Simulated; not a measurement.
Run report: ZnH₂Cl₂, molecular dynamics (part 1 of 5)

- system: ZnH₂Cl₂
- method: RKS PBE-D4/def2-SVP

It belongs to a series of runs on one base structure; here: dynamics from the highest image of the converged band. Figures and captions count atoms from 1; the log counts them from 0 in places.

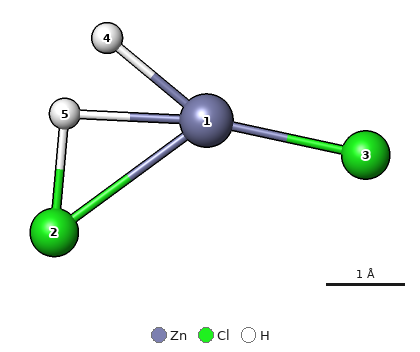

The starting structure (ball-and-stick view, seen on its broad side; atoms are numbered from 1 in the order of the input). Sticks mark near contacts.

**The input**
```yaml
crystal:
  periodic: [false, false, false]
  atoms:
    - { symbol: Zn, position_ang: [-0.626865, 0.0, -0.125297] }
    - { symbol: Cl, position_ang: [0.210732, 0.0, 2.190041] }
    - { symbol: Cl, position_ang: [0.387853, 0.0, -1.979988] }
    - { symbol: H, position_ang: [-2.023038, 0.0, 0.803945] }
    - { symbol: H, position_ang: [-1.233582, 0.0, 1.614702] }
basis:
  gaussian: { orbitals: def2-SVP }
hamiltonian:
  xc: pbe
  dispersion: d4
md:
  timestep: 0.5
  n_steps: 200
  ensemble: nve
  temperature: 300.0
  initial_velocities: maxwell_boltzmann
  seed: 3684
```

Run on 1 thread of Arm Neoverse V1, 112 GiB of memory available, shared host.

Run as:
```bash
dft run input.yaml --threads 1 --pin off --max-ram 2048MiB --backend cpu --events-out ev --progress --plain --runs-dir out
```

**What the program printed**
```
Engine: dft, aarch64-unknown-linux-gnu
Functional definition: PBE
  parameter kappa = 0.804
  parameter beta = 0.06672455060314922
  exchange = pbe_x(kappa = kappa, mu = beta*pi^2/3)
  correlation = pbe_c(beta = beta)
864 factors; their error is unknown
mean field evaluation 1: about -73462.5133 eV, gradient 4.7e1 eV
mean field evaluation 2: about -73454.7529 eV, gradient 8.1e1 eV
mean field evaluation 4: about -73465.8058 eV, gradient 3.3e0 eV
mean field evaluation 8: about -73465.8352 eV, gradient 3.8e-2 eV
mean field evaluation 16: about -73465.7855 eV, gradient 3.9e-5 eV
mean field -73465.78545022 eV, -2699.8178183977 hartree, gradient 3.9e-5 eV, S^2 0.000000; 0 other end points of the search recorded, 0 dependent functions left out
the calculation of the forces begins
reference -73465.78549063 eV, -2699.8178198826 hartree; 33, 33 occupied and 44, 44 virtual orbitals, 864 factors
md step     0: t =     0.00 fs  T =   300.0 K  F+E_penalty+E_count = -73465.88798992 eV  E_kin = 0.116334 eV  conserved = -73465.77165592 eV  (27 SCF iters)
these checks for a lower state are left out or cut short: starts, cluster_reference, orbital_swaps, neighbouring_geometries, increment
864 factors; their error is unknown
mean field -73465.78381720 eV, -2699.8177583853 hartree, gradient 2.3e-5 eV, S^2 0.000000; 0 other end points of the search recorded, 0 dependent functions left out
the calculation of the forces begins
reference -73465.78385758 eV, -2699.8177598691 hartree; 33, 33 occupied and 44, 44 virtual orbitals, 864 factors
md step     1: t =     0.50 fs  T =   295.9 K  F+E_penalty+E_count = -73465.88640662 eV  E_kin = 0.114753 eV  conserved = -73465.77165395 eV  (28 SCF iters)
[... from here on the SCF iterations and repeated set-up lines of each step are left out, up to the last step ...]
md step     2: t =     1.00 fs  T =   283.4 K  F+E_penalty+E_count = -73465.88152308 eV  E_kin = 0.109891 eV  conserved = -73465.77163202 eV  (28 SCF iters)
md step     3: t =     1.50 fs  T =   263.3 K  F+E_penalty+E_count = -73465.87371247 eV  E_kin = 0.102122 eV  conserved = -73465.77159082 eV  (28 SCF iters)
md step     4: t =     2.00 fs  T =   237.5 K  F+E_penalty+E_count = -73465.86364703 eV  E_kin = 0.092113 eV  conserved = -73465.77153379 eV  (28 SCF iters)
md step     5: t =     2.50 fs  T =   208.3 K  F+E_penalty+E_count = -73465.85224193 eV  E_kin = 0.080776 eV  conserved = -73465.77146591 eV  (28 SCF iters)
md step     6: t =     3.00 fs  T =   178.4 K  F+E_penalty+E_count = -73465.84056806 eV  E_kin = 0.069172 eV  conserved = -73465.77139623 eV  (28 SCF iters)
md step     7: t =     3.50 fs  T =   150.6 K  F+E_penalty+E_count = -73465.82973127 eV  E_kin = 0.058399 eV  conserved = -73465.77133201 eV  (28 SCF iters)
md step     8: t =     4.00 fs  T =   127.6 K  F+E_penalty+E_count = -73465.82074892 eV  E_kin = 0.049468 eV  conserved = -73465.77128065 eV  (27 SCF iters)
md step     9: t =     4.50 fs  T =   111.4 K  F+E_penalty+E_count = -73465.81443132 eV  E_kin = 0.043183 eV  conserved = -73465.77124856 eV  (28 SCF iters)
md step    10: t =     5.00 fs  T =   103.3 K  F+E_penalty+E_count = -73465.81128708 eV  E_kin = 0.040048 eV  conserved = -73465.77123906 eV  (28 SCF iters)
md step    11: t =     5.50 fs  T =   103.7 K  F+E_penalty+E_count = -73465.81146937 eV  E_kin = 0.040217 eV  conserved = -73465.77125242 eV  (28 SCF iters)
md step    12: t =     6.00 fs  T =   112.1 K  F+E_penalty+E_count = -73465.81476872 eV  E_kin = 0.043483 eV  conserved = -73465.77128617 eV  (28 SCF iters)
md step    13: t =     6.50 fs  T =   127.2 K  F+E_penalty+E_count = -73465.82065142 eV  E_kin = 0.049316 eV  conserved = -73465.77133534 eV  (28 SCF iters)
md step    14: t =     7.00 fs  T =   146.8 K  F+E_penalty+E_count = -73465.82833684 eV  E_kin = 0.056944 eV  conserved = -73465.77139333 eV  (28 SCF iters)
md step    15: t =     7.50 fs  T =   168.8 K  F+E_penalty+E_count = -73465.83690089 eV  E_kin = 0.065447 eV  conserved = -73465.77145377 eV  (28 SCF iters)
md step    16: t =     8.00 fs  T =   190.5 K  F+E_penalty+E_count = -73465.84538515 eV  E_kin = 0.073877 eV  conserved = -73465.77150826 eV  (28 SCF iters)
md step    17: t =     8.50 fs  T =   209.8 K  F+E_penalty+E_count = -73465.85290870 eV  E_kin = 0.081356 eV  conserved = -73465.77155249 eV  (28 SCF iters)
md step    18: t =     9.00 fs  T =   224.8 K  F+E_penalty+E_count = -73465.85875065 eV  E_kin = 0.087169 eV  conserved = -73465.77158188 eV  (28 SCF iters)
md step    19: t =     9.50 fs  T =   234.2 K  F+E_penalty+E_count = -73465.86241423 eV  E_kin = 0.090819 eV  conserved = -73465.77159541 eV  (24 SCF iters)
md step    20: t =    10.00 fs  T =   237.4 K  F+E_penalty+E_count = -73465.86365370 eV  E_kin = 0.092061 eV  conserved = -73465.77159278 eV  (28 SCF iters)
md step    21: t =    10.50 fs  T =   234.4 K  F+E_penalty+E_count = -73465.86247634 eV  E_kin = 0.090900 eV  conserved = -73465.77157591 eV  (27 SCF iters)
md step    22: t =    11.00 fs  T =   225.8 K  F+E_penalty+E_count = -73465.85911689 eV  E_kin = 0.087569 eV  conserved = -73465.77154739 eV  (27 SCF iters)
md step    23: t =    11.50 fs  T =   212.7 K  F+E_penalty+E_count = -73465.85399633 eV  E_kin = 0.082485 eV  conserved = -73465.77151100 eV  (27 SCF iters)
md step    24: t =    12.00 fs  T =   196.5 K  F+E_penalty+E_count = -73465.84766793 eV  E_kin = 0.076198 eV  conserved = -73465.77147025 eV  (28 SCF iters)
md step    25: t =    12.50 fs  T =   178.8 K  F+E_penalty+E_count = -73465.84076108 eV  E_kin = 0.069332 eV  conserved = -73465.77142879 eV  (29 SCF iters)
md step    26: t =    13.00 fs  T =   161.3 K  F+E_penalty+E_count = -73465.83392502 eV  E_kin = 0.062535 eV  conserved = -73465.77138953 eV  (29 SCF iters)
md step    27: t =    13.50 fs  T =   145.5 K  F+E_penalty+E_count = -73465.82777873 eV  E_kin = 0.056424 eV  conserved = -73465.77135483 eV  (29 SCF iters)
md step    28: t =    14.00 fs  T =   132.9 K  F+E_penalty+E_count = -73465.82286904 eV  E_kin = 0.051542 eV  conserved = -73465.77132709 eV  (29 SCF iters)
md step    29: t =    14.50 fs  T =   124.6 K  F+E_penalty+E_count = -73465.81963577 eV  E_kin = 0.048328 eV  conserved = -73465.77130757 eV  (29 SCF iters)
md step    30: t =    15.00 fs  T =   121.4 K  F+E_penalty+E_count = -73465.81838805 eV  E_kin = 0.047091 eV  conserved = -73465.77129732 eV  (29 SCF iters)
md step    31: t =    15.50 fs  T =   123.8 K  F+E_penalty+E_count = -73465.81928793 eV  E_kin = 0.047991 eV  conserved = -73465.77129678 eV  (29 SCF iters)
md step    32: t =    16.00 fs  T =   131.6 K  F+E_penalty+E_count = -73465.82234269 eV  E_kin = 0.051037 eV  conserved = -73465.77130575 eV  (29 SCF iters)
md step    33: t =    16.50 fs  T =   144.6 K  F+E_penalty+E_count = -73465.82740575 eV  E_kin = 0.056081 eV  conserved = -73465.77132426 eV  (29 SCF iters)
md step    34: t =    17.00 fs  T =   162.0 K  F+E_penalty+E_count = -73465.83418283 eV  E_kin = 0.062831 eV  conserved = -73465.77135136 eV  (29 SCF iters)
md step    35: t =    17.50 fs  T =   182.7 K  F+E_penalty+E_count = -73465.84224655 eV  E_kin = 0.070861 eV  conserved = -73465.77138543 eV  (28 SCF iters)
md step    36: t =    18.00 fs  T =   205.4 K  F+E_penalty+E_count = -73465.85105887 eV  E_kin = 0.079634 eV  conserved = -73465.77142517 eV  (25 SCF iters)
md step    37: t =    18.50 fs  T =   228.3 K  F+E_penalty+E_count = -73465.85999843 eV  E_kin = 0.088530 eV  conserved = -73465.77146841 eV  (29 SCF iters)
md step    38: t =    19.00 fs  T =   249.8 K  F+E_penalty+E_count = -73465.86839689 eV  E_kin = 0.096884 eV  conserved = -73465.77151273 eV  (29 SCF iters)
md step    39: t =    19.50 fs  T =   268.3 K  F+E_penalty+E_count = -73465.87558085 eV  E_kin = 0.104026 eV  conserved = -73465.77155495 eV  (29 SCF iters)
md step    40: t =    20.00 fs  T =   281.9 K  F+E_penalty+E_count = -73465.88092144 eV  E_kin = 0.109330 eV  conserved = -73465.77159146 eV  (29 SCF iters)
md step    41: t =    20.50 fs  T =   289.5 K  F+E_penalty+E_count = -73465.88389015 eV  E_kin = 0.112272 eV  conserved = -73465.77161849 eV  (29 SCF iters)
md step    42: t =    21.00 fs  T =   290.1 K  F+E_penalty+E_count = -73465.88411869 eV  E_kin = 0.112487 eV  conserved = -73465.77163161 eV  (29 SCF iters)
md step    43: t =    21.50 fs  T =   283.2 K  F+E_penalty+E_count = -73465.88146281 eV  E_kin = 0.109834 eV  conserved = -73465.77162852 eV  (29 SCF iters)
md step    44: t =    22.00 fs  T =   269.3 K  F+E_penalty+E_count = -73465.87605213 eV  E_kin = 0.104446 eV  conserved = -73465.77160584 eV  (29 SCF iters)
md step    45: t =    22.50 fs  T =   249.5 K  F+E_penalty+E_count = -73465.86832761 eV  E_kin = 0.096764 eV  conserved = -73465.77156324 eV  (28 SCF iters)
md step    46: t =    23.00 fs  T =   225.7 K  F+E_penalty+E_count = -73465.85904161 eV  E_kin = 0.087538 eV  conserved = -73465.77150333 eV  (28 SCF iters)
md step    47: t =    23.50 fs  T =   200.6 K  F+E_penalty+E_count = -73465.84921060 eV  E_kin = 0.077778 eV  conserved = -73465.77143244 eV  (27 SCF iters)
md step    48: t =    24.00 fs  T =   177.0 K  F+E_penalty+E_count = -73465.84000934 eV  E_kin = 0.068649 eV  conserved = -73465.77136067 eV  (27 SCF iters)
md step    49: t =    24.50 fs  T =   158.1 K  F+E_penalty+E_count = -73465.83260972 eV  E_kin = 0.061309 eV  conserved = -73465.77130115 eV  (28 SCF iters)
md step    50: t =    25.00 fs  T =   146.3 K  F+E_penalty+E_count = -73465.82798263 eV  E_kin = 0.056716 eV  conserved = -73465.77126615 eV  (28 SCF iters)
md step    51: t =    25.50 fs  T =   143.0 K  F+E_penalty+E_count = -73465.82670794 eV  E_kin = 0.055443 eV  conserved = -73465.77126471 eV  (28 SCF iters)
md step    52: t =    26.00 fs  T =   148.4 K  F+E_penalty+E_count = -73465.82884036 eV  E_kin = 0.057541 eV  conserved = -73465.77129899 eV  (28 SCF iters)
md step    53: t =    26.50 fs  T =   161.2 K  F+E_penalty+E_count = -73465.83388110 eV  E_kin = 0.062518 eV  conserved = -73465.77136277 eV  (28 SCF iters)
md step    54: t =    27.00 fs  T =   179.1 K  F+E_penalty+E_count = -73465.84087797 eV  E_kin = 0.069436 eV  conserved = -73465.77144158 eV  (25 SCF iters)
md step    55: t =    27.50 fs  T =   198.9 K  F+E_penalty+E_count = -73465.84864321 eV  E_kin = 0.077126 eV  conserved = -73465.77151726 eV  (28 SCF iters)
md step    56: t =    28.00 fs  T =   217.8 K  F+E_penalty+E_count = -73465.85603222 eV  E_kin = 0.084460 eV  conserved = -73465.77157202 eV  (28 SCF iters)
md step    57: t =    28.50 fs  T =   233.7 K  F+E_penalty+E_count = -73465.86220897 eV  E_kin = 0.090614 eV  conserved = -73465.77159523 eV  (28 SCF iters)
md step    58: t =    29.00 fs  T =   245.6 K  F+E_penalty+E_count = -73465.86681079 eV  E_kin = 0.095225 eV  conserved = -73465.77158530 eV  (28 SCF iters)
md step    59: t =    29.50 fs  T =   253.8 K  F+E_penalty+E_count = -73465.86996481 eV  E_kin = 0.098413 eV  conserved = -73465.77155194 eV  (28 SCF iters)
md step    60: t =    30.00 fs  T =   259.5 K  F+E_penalty+E_count = -73465.87214467 eV  E_kin = 0.100633 eV  conserved = -73465.77151155 eV  (28 SCF iters)
md step    61: t =    30.50 fs  T =   264.2 K  F+E_penalty+E_count = -73465.87392552 eV  E_kin = 0.102445 eV  conserved = -73465.77148095 eV  (28 SCF iters)
md step    62: t =    31.00 fs  T =   268.9 K  F+E_penalty+E_count = -73465.87573119 eV  E_kin = 0.104260 eV  conserved = -73465.77147103 eV  (28 SCF iters)
md step    63: t =    31.50 fs  T =   273.8 K  F+E_penalty+E_count = -73465.87767194 eV  E_kin = 0.106188 eV  conserved = -73465.77148420 eV  (28 SCF iters)
md step    64: t =    32.00 fs  T =   278.5 K  F+E_penalty+E_count = -73465.87952218 eV  E_kin = 0.108012 eV  conserved = -73465.77151027 eV  (28 SCF iters)
md step    65: t =    32.50 fs  T =   281.9 K  F+E_penalty+E_count = -73465.88084594 eV  E_kin = 0.109308 eV  conserved = -73465.77153787 eV  (28 SCF iters)
md step    66: t =    33.00 fs  T =   282.7 K  F+E_penalty+E_count = -73465.88118322 eV  E_kin = 0.109629 eV  conserved = -73465.77155456 eV  (28 SCF iters)
md step    67: t =    33.50 fs  T =   280.3 K  F+E_penalty+E_count = -73465.88023793 eV  E_kin = 0.108685 eV  conserved = -73465.77155340 eV  (28 SCF iters)
md step    68: t =    34.00 fs  T =   274.5 K  F+E_penalty+E_count = -73465.87799458 eV  E_kin = 0.106462 eV  conserved = -73465.77153237 eV  (28 SCF iters)
md step    69: t =    34.50 fs  T =   266.3 K  F+E_penalty+E_count = -73465.87474980 eV  E_kin = 0.103255 eV  conserved = -73465.77149482 eV  (28 SCF iters)
md step    70: t =    35.00 fs  T =   256.9 K  F+E_penalty+E_count = -73465.87106588 eV  E_kin = 0.099619 eV  conserved = -73465.77144686 eV  (28 SCF iters)
md step    71: t =    35.50 fs  T =   248.3 K  F+E_penalty+E_count = -73465.86767825 eV  E_kin = 0.096283 eV  conserved = -73465.77139538 eV  (28 SCF iters)
md step    72: t =    36.00 fs  T =   242.5 K  F+E_penalty+E_count = -73465.86538676 eV  E_kin = 0.094040 eV  conserved = -73465.77134698 eV  (25 SCF iters)
md step    73: t =    36.50 fs  T =   241.5 K  F+E_penalty+E_count = -73465.86495151 eV  E_kin = 0.093645 eV  conserved = -73465.77130697 eV  (28 SCF iters)
md step    74: t =    37.00 fs  T =   246.9 K  F+E_penalty+E_count = -73465.86700485 eV  E_kin = 0.095725 eV  conserved = -73465.77127965 eV  (28 SCF iters)
md step    75: t =    37.50 fs  T =   259.7 K  F+E_penalty+E_count = -73465.87198055 eV  E_kin = 0.100712 eV  conserved = -73465.77126828 eV  (28 SCF iters)
md step    76: t =    38.00 fs  T =   280.5 K  F+E_penalty+E_count = -73465.88005841 eV  E_kin = 0.108783 eV  conserved = -73465.77127564 eV  (28 SCF iters)
md step    77: t =    38.50 fs  T =   309.0 K  F+E_penalty+E_count = -73465.89112001 eV  E_kin = 0.119816 eV  conserved = -73465.77130386 eV  (28 SCF iters)
md step    78: t =    39.00 fs  T =   343.9 K  F+E_penalty+E_count = -73465.90471568 eV  E_kin = 0.133361 eV  conserved = -73465.77135470 eV  (28 SCF iters)
md step    79: t =    39.50 fs  T =   383.2 K  F+E_penalty+E_count = -73465.92004446 eV  E_kin = 0.148616 eV  conserved = -73465.77142811 eV  (27 SCF iters)
md step    80: t =    40.00 fs  T =   424.1 K  F+E_penalty+E_count = -73465.93596063 eV  E_kin = 0.164438 eV  conserved = -73465.77152219 eV  (27 SCF iters)
md step    81: t =    40.50 fs  T =   462.6 K  F+E_penalty+E_count = -73465.95101978 eV  E_kin = 0.179391 eV  conserved = -73465.77162889 eV  (27 SCF iters, 3 dispersion substeps)
md step    82: t =    41.00 fs  T =   494.8 K  F+E_penalty+E_count = -73465.96360111 eV  E_kin = 0.191863 eV  conserved = -73465.77173767 eV  (27 SCF iters, 3 dispersion substeps)
md step    83: t =    41.50 fs  T =   516.5 K  F+E_penalty+E_count = -73465.97211012 eV  E_kin = 0.200282 eV  conserved = -73465.77182782 eV  (27 SCF iters, 3 dispersion substeps)
md step    84: t =    42.00 fs  T =   524.6 K  F+E_penalty+E_count = -73465.97529211 eV  E_kin = 0.203418 eV  conserved = -73465.77187446 eV  (26 SCF iters, 3 dispersion substeps)
md step    85: t =    42.50 fs  T =   517.7 K  F+E_penalty+E_count = -73465.97260931 eV  E_kin = 0.200756 eV  conserved = -73465.77185359 eV  (26 SCF iters, 3 dispersion substeps)
md step    86: t =    43.00 fs  T =   497.3 K  F+E_penalty+E_count = -73465.96459162 eV  E_kin = 0.192839 eV  conserved = -73465.77175214 eV  (26 SCF iters, 3 dispersion substeps)
md step    87: t =    43.50 fs  T =   467.9 K  F+E_penalty+E_count = -73465.95300358 eV  E_kin = 0.181424 eV  conserved = -73465.77158005 eV  (26 SCF iters, 3 dispersion substeps)
md step    88: t =    44.00 fs  T =   436.5 K  F+E_penalty+E_count = -73465.94065664 eV  E_kin = 0.169280 eV  conserved = -73465.77137651 eV  (27 SCF iters, 3 dispersion substeps)
md step    89: t =    44.50 fs  T =   411.6 K  F+E_penalty+E_count = -73465.93079169 eV  E_kin = 0.159591 eV  conserved = -73465.77120072 eV  (27 SCF iters, 3 dispersion substeps)
md step    90: t =    45.00 fs  T =   399.9 K  F+E_penalty+E_count = -73465.92616878 eV  E_kin = 0.155059 eV  conserved = -73465.77110978 eV  (27 SCF iters, 3 dispersion substeps)
md step    91: t =    45.50 fs  T =   405.1 K  F+E_penalty+E_count = -73465.92820691 eV  E_kin = 0.157075 eV  conserved = -73465.77113150 eV  (24 SCF iters, 3 dispersion substeps)
md step    92: t =    46.00 fs  T =   426.3 K  F+E_penalty+E_count = -73465.93656922 eV  E_kin = 0.165318 eV  conserved = -73465.77125119 eV  (27 SCF iters, 3 dispersion substeps)
md step    93: t =    46.50 fs  T =   458.9 K  F+E_penalty+E_count = -73465.94938562 eV  E_kin = 0.177965 eV  conserved = -73465.77142111 eV  (27 SCF iters, 3 dispersion substeps)
md step    94: t =    47.00 fs  T =   496.1 K  F+E_penalty+E_count = -73465.96397540 eV  E_kin = 0.192390 eV  conserved = -73465.77158512 eV  (27 SCF iters, 3 dispersion substeps)
md step    95: t =    47.50 fs  T =   531.2 K  F+E_penalty+E_count = -73465.97770791 eV  E_kin = 0.206006 eV  conserved = -73465.77170181 eV  (27 SCF iters, 3 dispersion substeps)
md step    96: t =    48.00 fs  T =   559.3 K  F+E_penalty+E_count = -73465.98865383 eV  E_kin = 0.216899 eV  conserved = -73465.77175468 eV  (26 SCF iters, 3 dispersion substeps)
md step    97: t =    48.50 fs  T =   578.0 K  F+E_penalty+E_count = -73465.99586655 eV  E_kin = 0.224118 eV  conserved = -73465.77174840 eV  (25 SCF iters, 3 dispersion substeps)
md step    98: t =    49.00 fs  T =   587.0 K  F+E_penalty+E_count = -73465.99933175 eV  E_kin = 0.227632 eV  conserved = -73465.77170002 eV  (25 SCF iters, 3 dispersion substeps)
md step    99: t =    49.50 fs  T =   588.2 K  F+E_penalty+E_count = -73465.99972022 eV  E_kin = 0.228091 eV  conserved = -73465.77162904 eV  (27 SCF iters, 3 dispersion substeps)
md step   100: t =    50.00 fs  T =   584.2 K  F+E_penalty+E_count = -73465.99808394 eV  E_kin = 0.226531 eV  conserved = -73465.77155272 eV  (27 SCF iters, 3 dispersion substeps)
md step   101: t =    50.50 fs  T =   577.9 K  F+E_penalty+E_count = -73465.99558047 eV  E_kin = 0.224096 eV  conserved = -73465.77148423 eV  (27 SCF iters, 3 dispersion substeps)
md step   102: t =    51.00 fs  T =   572.0 K  F+E_penalty+E_count = -73465.99326012 eV  E_kin = 0.221828 eV  conserved = -73465.77143209 eV  (27 SCF iters, 3 dispersion substeps)
md step   103: t =    51.50 fs  T =   568.7 K  F+E_penalty+E_count = -73465.99191945 eV  E_kin = 0.220517 eV  conserved = -73465.77140205 eV  (27 SCF iters, 3 dispersion substeps)
md step   104: t =    52.00 fs  T =   568.9 K  F+E_penalty+E_count = -73465.99200684 eV  E_kin = 0.220610 eV  conserved = -73465.77139724 eV  (27 SCF iters, 3 dispersion substeps)
md step   105: t =    52.50 fs  T =   572.9 K  F+E_penalty+E_count = -73465.99357404 eV  E_kin = 0.222155 eV  conserved = -73465.77141941 eV  (27 SCF iters, 3 dispersion substeps)
md step   106: t =    53.00 fs  T =   579.7 K  F+E_penalty+E_count = -73465.99626731 eV  E_kin = 0.224804 eV  conserved = -73465.77146376 eV  (27 SCF iters, 3 dispersion substeps)
md step   107: t =    53.50 fs  T =   587.6 K  F+E_penalty+E_count = -73465.99938561 eV  E_kin = 0.227861 eV  conserved = -73465.77152430 eV  (27 SCF iters, 3 dispersion substeps)
md step   108: t =    54.00 fs  T =   594.2 K  F+E_penalty+E_count = -73466.00200292 eV  E_kin = 0.230416 eV  conserved = -73465.77158736 eV  (26 SCF iters, 3 dispersion substeps)
md step   109: t =    54.50 fs  T =   597.1 K  F+E_penalty+E_count = -73466.00319052 eV  E_kin = 0.231557 eV  conserved = -73465.77163375 eV  (24 SCF iters, 3 dispersion substeps)
md step   110: t =    55.00 fs  T =   594.9 K  F+E_penalty+E_count = -73466.00232159 eV  E_kin = 0.230681 eV  conserved = -73465.77164102 eV  (24 SCF iters, 3 dispersion substeps)
md step   111: t =    55.50 fs  T =   587.5 K  F+E_penalty+E_count = -73465.99940782 eV  E_kin = 0.227816 eV  conserved = -73465.77159191 eV  (24 SCF iters, 3 dispersion substeps)
md step   112: t =    56.00 fs  T =   577.3 K  F+E_penalty+E_count = -73465.99534654 eV  E_kin = 0.223862 eV  conserved = -73465.77148455 eV  (25 SCF iters, 3 dispersion substeps)
md step   113: t =    56.50 fs  T =   568.8 K  F+E_penalty+E_count = -73465.99191928 eV  E_kin = 0.220578 eV  conserved = -73465.77134175 eV  (25 SCF iters, 3 dispersion substeps)
md step   114: t =    57.00 fs  T =   567.9 K  F+E_penalty+E_count = -73465.99141467 eV  E_kin = 0.220205 eV  conserved = -73465.77121014 eV  (25 SCF iters, 3 dispersion substeps)
```

Timing: the PBE-D4/def2-SVP dynamics run behind this (5 atoms in its input) took 7.6 min of wall time on one thread of Arm Neoverse V1. The machine was shared with other jobs. The program was a development build.
